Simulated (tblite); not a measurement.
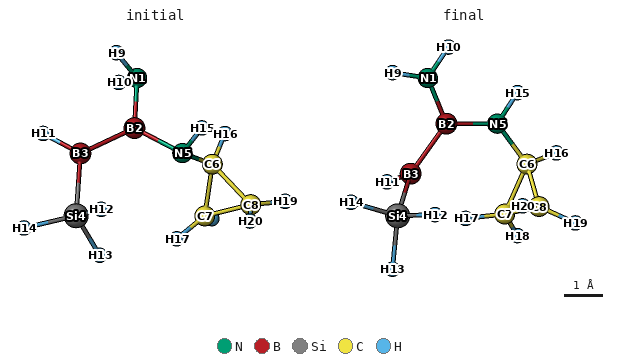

The structure of C$_{3}$H$_{12}$B$_{2}$N$_{2}$Si before (left) and after (right) a relaxation, at one scale.

The picture is a ball-and-stick view, seen from a free direction.

The calculation used tblite, GFN2-xTB geometry optimisation, gas phase. 

### What changed between the two?

The energy falls by 2.427 eV in 216 geometry steps. The largest move after the best rigid fit is that of H10, 2.24 Å. By element the largest moves are H 2.24 Å, N 1.32 Å, B 1.04 Å, C 0.67 Å, Si 0.36 Å. Among the contacts that change: N1–B2 1.538 → 1.414 Å, B2–N5 1.520 → 1.419 Å, N1–H10 1.056 → 1.006 Å, N1–H9 1.046 → 1.003 Å. Among the angles between lasting bonds that change: B2–N5–C6 109.7° → 128.5°, B2–N1–H9 107.3° → 123.7°, B2–N5–H15 107.6° → 119.0°. Among other motions, torsion angles change about B2–B3 by about 90°, B3–Si4 by about 80°.

Timing: the GFN2-xTB geometry optimisation behind this (20 atoms in its input) took 2.9 s (wall time) on one thread of Arm Neoverse N1, with a peak memory of 0.18 GiB. The host was shared with other jobs.
